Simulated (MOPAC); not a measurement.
## SnH$_{2}$OF$_{2}$ (charge +1): single-point calculation

System: SnH$_{2}$OF$_{2}$, charge +1, multiplicity 2.
Method: MNDO, unrestricted (MOPAC 23.2.5).

The geometry was optimised with MNDO.

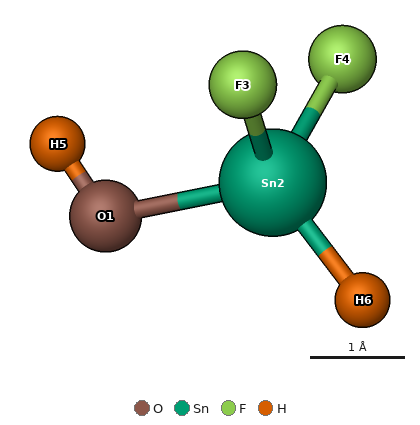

Fig. 1: The structure (ball-and-stick view, seen at a tilt; atoms are numbered from 1 in the order of the input). Sticks mark near contacts.

The input (run.mop):
```
MNDO DOUBLET CHARGE=1 DISP 1SCF AUX(PRECISION=9) THREADS=1


O     -0.219988 +1     1.121335 +1    -1.047130 +1
Sn     0.094280 +1    -0.082387 +1     0.481735 +1
F      1.546998 +1    -1.174364 +1    -0.051138 +1
F     -1.309305 +1    -1.351146 +1     0.397970 +1
H     -0.321829 +1     0.671999 +1    -1.863327 +1
H      0.280078 +1     0.588738 +1     1.923545 +1
```

Run on 1 thread of Arm Neoverse V2, 24 GiB of memory available, shared host.

Command:
```bash
mopac run.mop
```

The program's output:
```
MOPAC v23.2.5
MNDO CALCULATION RESULTS

 *  MNDO       - The MNDO Hamiltonian to be used
 *  DOUBLET    - SPIN STATE DEFINED AS A DOUBLET
 *
 *
 *
 *                 CHARGE ON SYSTEM = +1
 *
 *
 *
 *  1SCF       - DO 1 SCF AND THEN STOP
 *  THREADS=1  - MULTI-THREADING NOT USED
 *  AUX        - OUTPUT AUXILIARY INFORMATION
 *  DISP       - PRINT DISPERSION AND HYDROGEN BOND ENERGIES
MNDO DOUBLET CHARGE=1 DISP 1SCF AUX(PRECISION=9) THREADS=1

   ATOM   CHEMICAL          X               Y               Z
  NUMBER   SYMBOL      (ANGSTROMS)     (ANGSTROMS)     (ANGSTROMS)

     1       O         -0.21998800  *   1.12133500  *  -1.04713000  *
     2      Sn          0.09428000  *  -0.08238700  *   0.48173500  *
     3       F          1.54699800  *  -1.17436400  *  -0.05113800  *
     4       F         -1.30930500  *  -1.35114600  *   0.39797000  *
     5       H         -0.32182900  *   0.67199900  *  -1.86332700  *
     6       H          0.28007800  *   0.58873800  *   1.92354500  *

          CARTESIAN COORDINATES

    NO.       ATOM           X           Y           Z

     1         O         -0.2200      1.1213     -1.0471
     2        Sn          0.0943     -0.0824      0.4817
     3         F          1.5470     -1.1744     -0.0511
     4         F         -1.3093     -1.3511      0.3980
     5         H         -0.3218      0.6720     -1.8633
     6         H          0.2801      0.5887      1.9235

           Empirical Formula: H2 O Sn F2  =     6 atoms

      MOLECULAR POINT GROUP   :   Cs

 DOUBLET STATE CALCULATION

          UHF CALCULATION, NO. OF ALPHA ELECTRONS =   13
                           NO. OF BETA  ELECTRONS =   12

 -------------------------------------------------------------------------------
 MNDO DOUBLET CHARGE=1 DISP 1SCF AUX(PRECISION=9) THREADS=1

     1SCF WAS SPECIFIED, SO BFGS WAS NOT USED
     SCF FIELD WAS ACHIEVED

                              MNDO CALCULATION

          FINAL HEAT OF FORMATION =        158.66141 KCAL/MOL =     663.83932 KJ/MOL

          TOTAL ENERGY            =     -32108.65661 KCAL/MOL = ELECTRONIC ENERGY + CORE-CORE REPULSION
          ENERGY OF ATOMS         =      32267.31801 KCAL/MOL
                              SUM =        158.66141 KCAL/MOL
          DISPERSION ENERGY       =          0.00000 KCAL/MOL
                              SUM =        158.66141 KCAL/MOL = FINAL HEAT OF FORMATION

          TOTAL ENERGY            =      -1392.36313 EV
          ELECTRONIC ENERGY       =      -2812.61862 EV
          CORE-CORE REPULSION     =       1420.25549 EV
          COSMO AREA              =        106.43 SQUARE ANGSTROMS
          COSMO VOLUME            =         94.01 CUBIC ANGSTROMS

          IONIZATION POTENTIAL    =         19.027210 EV
          ALPHA SOMO LUMO (EV)    =        -19.094 -9.065
          BETA  SOMO LUMO (EV)    =        -19.027-10.076
          NO. OF ALPHA ELECTRONS  =         13
          NO. OF BETA  ELECTRONS  =         12
          MOLECULAR WEIGHT        =        174.7020         POINT GROUP:  Cs

          MOLECULAR DIMENSIONS (Angstroms)

            Atom       Atom       Distance
            H     6    H     5     3.83531
            F     4    F     3     2.89679
            O     1    F     3     2.36054

          SCF CALCULATIONS        =          1

          WALL-CLOCK TIME         =      0.008 SECONDS
          COMPUTATION TIME        =      0.011 SECONDS

   ATOM   CHEMICAL          X               Y               Z
  NUMBER   SYMBOL      (ANGSTROMS)     (ANGSTROMS)     (ANGSTROMS)

     1       O         -0.21998800  *   1.12133500  *  -1.04713000  *
     2      Sn          0.09428000  *  -0.08238700  *   0.48173500  *
     3       F          1.54699800  *  -1.17436400  *  -0.05113800  *
     4       F         -1.30930500  *  -1.35114600  *   0.39797000  *
     5       H         -0.32182900  *   0.67199900  *  -1.86332700  *
     6       H          0.28007800  *   0.58873800  *   1.92354500  *

                             CARTESIAN COORDINATES

   1    O       -0.219988000     1.121335000    -1.047130000
   2   Sn        0.094280000    -0.082387000     0.481735000
   3    F        1.546998000    -1.174364000    -0.051138000
   4    F       -1.309305000    -1.351146000     0.397970000
   5    H       -0.321829000     0.671999000    -1.863327000
   6    H        0.280078000     0.588738000     1.923545000

           Empirical Formula: H2 O Sn F2  =     6 atoms

      MOLECULAR POINT GROUP   :   Cs

          ALPHA EIGENVALUES
 -50.65693 -47.93556 -46.57018 -28.35221 -24.90280 -24.54378 -23.13077 -20.88256
 -20.55279 -19.94138 -19.68512 -19.50245 -19.09407  -9.06534  -5.01447  -3.72501
  -3.45651  -2.75398

           BETA EIGENVALUES
 -48.37689 -46.66598 -46.51686 -27.83723 -24.34959 -22.63193 -20.83462 -20.54759
 -19.84252 -19.72667 -19.50934 -19.02721 -10.07619  -8.84612  -4.81544  -3.52630
  -3.35895  -2.39309

              NET ATOMIC CHARGES AND DIPOLE CONTRIBUTIONS

  ATOM NO.   TYPE          CHARGE      No. of ELECS.   s-Pop       p-Pop
    1          O           0.102076        5.8979     1.83054     4.06738
    2         Sn           1.075845        2.9242     1.36040     1.56375
    3          F          -0.356367        7.3564     1.89026     5.46611
    4          F          -0.356438        7.3564     1.89026     5.46618
    5          H           0.281588        0.7184     0.71841
    6          H           0.253297        0.7467     0.74670
 DIPOLE           X         Y         Z       TOTAL
 POINT-CHG.    -0.455     7.132    -0.092     7.148
 HYBRID        -0.204    -1.134    -1.724     2.073
 SUM           -0.659     5.999    -1.816     6.302

          ATOMIC ORBITAL ELECTRON POPULATIONS

     Atom    s        px        py        pz
    1  O   1.83054   1.01459   1.71318   1.33962
    2 Sn   1.36040   0.46151   0.50539   0.59685
    3  F   1.89026   1.72520   1.80286   1.93805
    4  F   1.89026   1.75778   1.75262   1.95578
    5  H   0.71841
    6  H   0.74670

                    (SZ)    =    0.500000
                    (S**2)  =    0.756033

          ATOMIC ORBITAL SPIN POPULATIONS

    Atom   Total    s     px     py     pz
         Atomic
    1  O  1.0556  0.020  0.960  0.018  0.058
    2 Sn -0.0231  0.010 -0.010 -0.006 -0.017
    3  F  0.0113 -0.001  0.005  0.007 -0.000
    4  F  0.0106 -0.001  0.007  0.008 -0.004
    5  H -0.0276 -0.028
    6  H -0.0267 -0.027

 *                    *
 * JOB ENDED NORMALLY *
 *                    *

 TOTAL JOB TIME:             0.02 SECONDS

 == MOPAC DONE ==
```

Summary:

| quantity | value |
| --- | --- |
| outcome | converged |
| total energy | −51.168401 hartree |
| dispersion energy | 0.000000 hartree |
| heat of formation | 158.66 kcal/mol |
| basis functions | 18 |
| ⟨S²⟩ | 0.756 |
| peak memory | 0.089 GiB |

Remarks:

MOPAC's energies along a path are heats of formation.
